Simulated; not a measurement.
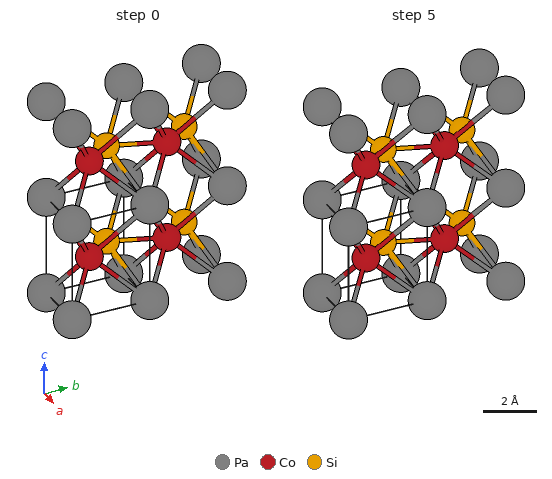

The structure of solid PaCoSi (built on the BaPtSb type) (coarse preliminary run) before (left) and after (right) a relaxation, at one scale.

A ball-and-stick model of the cell of the calculation, repeated 1 × 2 × 2 with one cell outlined, seen slightly off an axis.

Case: volume 18.201 Å^3/atom.

Theory: DFT PBEsol, scalar-relativistic, plane waves, PAW.

Input
```yaml
crystal:
  lattice:
    - [4.095743165, 0.0, 0.0]
    - [-2.0478715825, 3.5470176283, 0.0]
    - [0.0, 0.0, 3.7585612797]
  atoms:
    - { symbol: Pa, position: [0.0, 0.0, 0.0], spin: 0.05 }
    - { symbol: Co, position: [0.6666666667, 0.3333333333, 0.5], spin: 0.05 }
    - { symbol: Si, position: [0.3333333333, 0.6666666667, 0.5] }
basis:
  ecutwfc: 420
  ecutrho_ratio: 4
kpoints:
  mp_grid: { grid: [6, 6, 4] }
hamiltonian:
  xc: pbesol
scf:
  occupations: { method: gaussian, width: 0.05 }
output:
  forces: true
  stress: true
  eigenvalues: true
  populations: true
magnetization:
  spin_polarized: true
relax:
  f_tol: 0.04
  max_steps: 40
  cell: { stress_tol: 0.4, fix: [volume] }
```

### What changed between the two?

No atom moves by more than 0.005 Å relative to the cell. The drawn cell changes at constant volume: a = b 4.096 → 4.151 Å (+1.3 %), c 3.759 → 3.659 Å (−2.6 %). Some distances before and after: Co2–Si3 2.365 → 2.397 Å, Pa1–Si3 3.020 → 3.015 Å, Pa1–Co2 3.020 → 3.015 Å. The space group stays P-6m2 (No. 187). After 3 accepted moves (5 points after the start) the energy has fallen by 2.7 meV per atom. All forces vanish by symmetry, so only the cell relaxes. Pressure: −10.90 GPa at the start and −11.89 GPa at the end. The line search rejected the trial step at point 3 of the run. The SCF was repeated once at an unchanged geometry on a basis and grid sized afresh for the cell, which shifted the energy by less than 0.05 meV per atom at most. The program noted that the starting moments weren't kept.

Limits of the set-up: the k-point mesh is coarse for a cell with partly filled bands.

Time and hardware: a run of the PBEsol fixed-volume relaxation behind this (3 atoms in its input) took 8.7 s of wall time on 4 threads of Arm Neoverse V2. The command was `dft run input.yaml --threads 4 --pin off --max-ram 4096MiB --backend cpu --events-out ev --progress --plain --runs-dir out`. The host was shared with other jobs. The program was a development build.
